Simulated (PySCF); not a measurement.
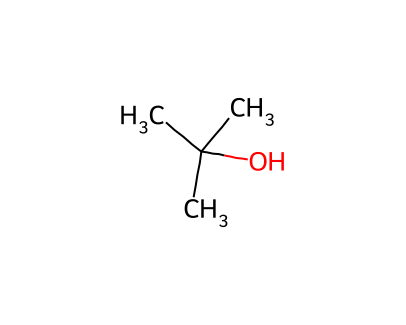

A structural formula.

Question: Give its SMILES.

Answer: CC(C)(C)O

Question: Give the formula, hydrogens included.

Answer: C4H10O.

Question: An optimisation with PBE0-D3(BJ)/def2-SVP gave a structure of which point group?

Answer: Cs.

The parts below concern this one geometry. Atoms keep their numbers from picture to picture. The computed structure is the end point of a PBE0-D3(BJ)/def2-SVP optimisation. No frequency run is at hand to confirm it as a minimum.

### Geometry

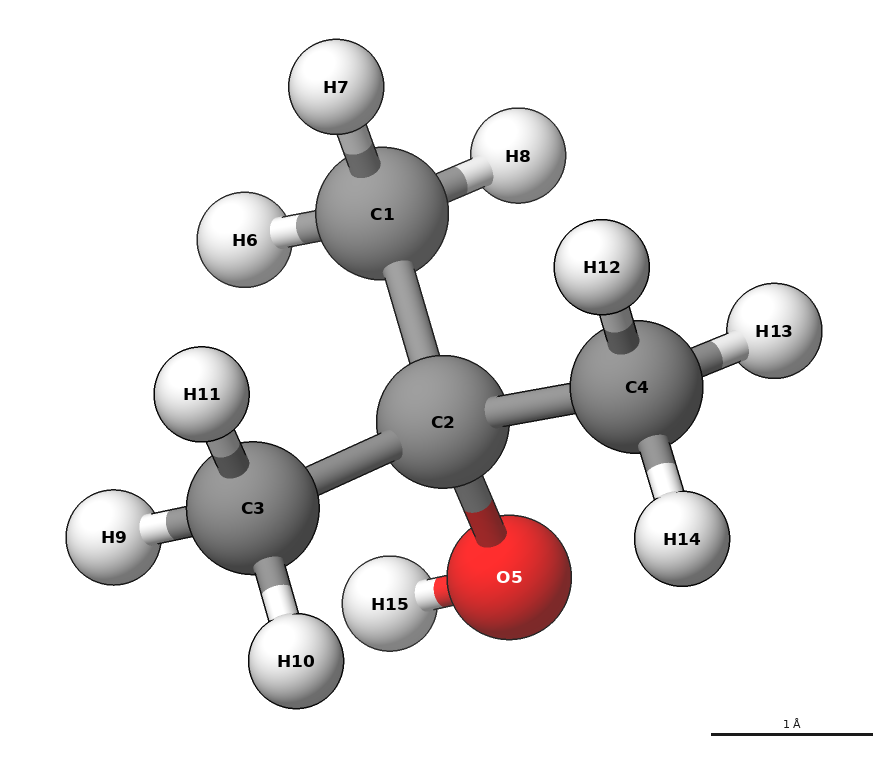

Atoms carry their numbers in the input. No frequency run is at hand to confirm it as a minimum.

List the bonds and their lengths.

| bond | length (Å) | order |
| --- | --- | --- |
| C1–C2 | 1.527 | single |
| C1–H6 | 1.103 | single |
| C1–H7 | 1.101 | single |
| C1–H8 | 1.100 | single |
| C2–C3 | 1.528 | single |
| C2–C4 | 1.522 | single |
| C2–O5 | 1.419 | single |
| C3–H9 | 1.103 | single |
| C3–H10 | 1.100 | single |
| C3–H11 | 1.101 | single |
| C4–H12 | 1.100 | single |
| C4–H13 | 1.100 | single |
| C4–H14 | 1.100 | single |
| O5–H15 | 0.963 | single |

### NMR shielding

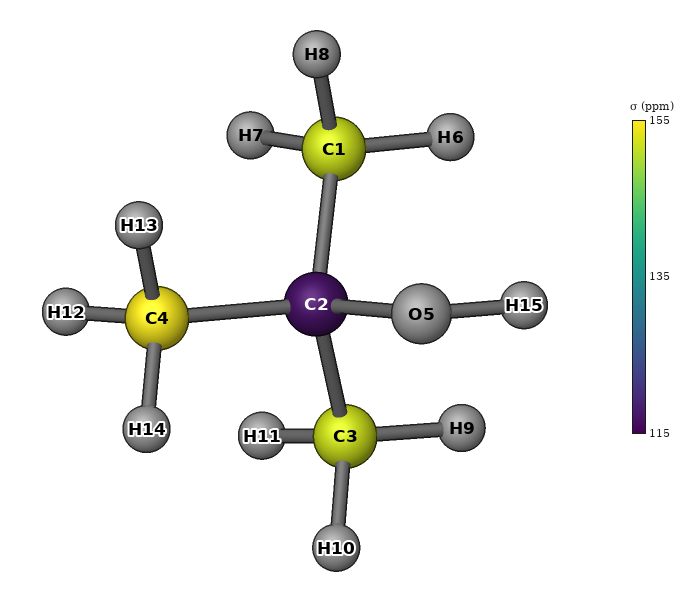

Atoms are coloured by their isotropic NMR shieldings (C only, the others grey). No frequency run is at hand to confirm it as a minimum. Level of theory: GIAO PBE0/pcSseg-1 NMR shielding, non-relativistic, IEF-PCM dimethylsulfoxide (PySCF 2.14.0).

List the isotropic NMR shieldings of the C atoms.

```tsv
atom	σ (ppm)
C1	152.0
C2	117.1
C3	152.0
C4	154.4
```

### Quadrupole coupling

No frequency run is at hand to confirm it as a minimum. Electric field gradients from the ground-state density, PBE0/pcSseg-1 in chloroform (IEF-PCM) (PySCF 2.14.0), non-relativistic apart from any core potentials.

Give the largest field-gradient component, the quadrupole coupling constant and the asymmetry for 17O at O5 (Q = −25.6 mb), 2H at H6 (Q = 2.86 mb), 2H at H7 (Q = 2.86 mb).

```json
{"atom": "O5", "V_zz (a.u.)": "−1.919", "e²qQ/h (MHz)": "11.54", "η": "0.89"}
{"atom": "H6", "V_zz (a.u.)": "0.288", "e²qQ/h (MHz)": "0.193", "η": "0.03"}
{"atom": "H7", "V_zz (a.u.)": "0.291", "e²qQ/h (MHz)": "0.195", "η": "0.02"}
```

### Charges

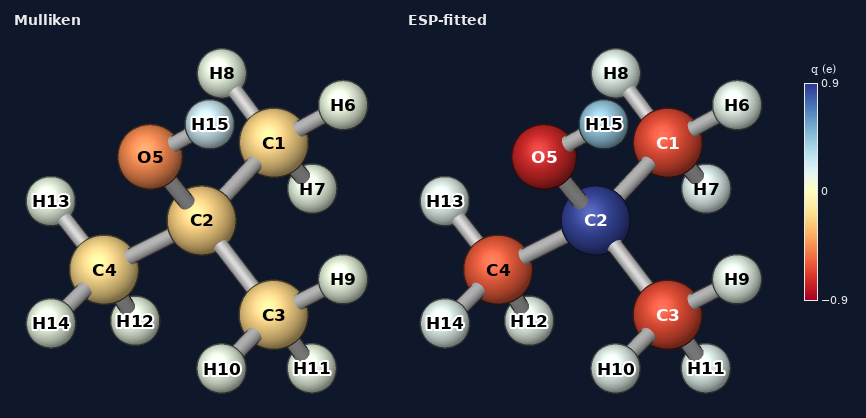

Atomic charges of one calculation by 2 schemes, on one colour scale. No frequency run is at hand to confirm it as a minimum. Level of theory: PBE0/pcSseg-1 in chloroform (IEF-PCM) (PySCF 2.14.0).

Question: Which scheme gives the most polar picture (largest mean size of the charges)?

Answer: The ESP-fitted charges are the largest in size here.

Question: On which atom do the schemes disagree most?

Answer: On C2 (from −0.22 to 0.85 e).

List the charges (e), one line for each set of equivalent atoms.

```csv
atom,Mulliken,ESP-fitted
"C1, C3",−0.20,−0.64
C2,−0.22,0.85
C4,−0.20,−0.58
O5,−0.45,−0.75
"H6, H9",0.11,0.14
"H7, H11",0.11,0.16
"H8, H10",0.12,0.15
H12,0.12,0.14
"H13, H14",0.12,0.15
H15,0.24,0.43
```

Mulliken values depend strongly on the basis set and can even reverse the polarity of a bond.

Wall time of the runs with 15 atoms in the input: PBE0/pcSseg-1 NMR shielding (2 runs), 18 to 27 s each; PBE0-D3(BJ)/def2-SVP geometry optimisation, 29 s. They ran on one thread (processor not recorded). Each time covers all that its run computed.
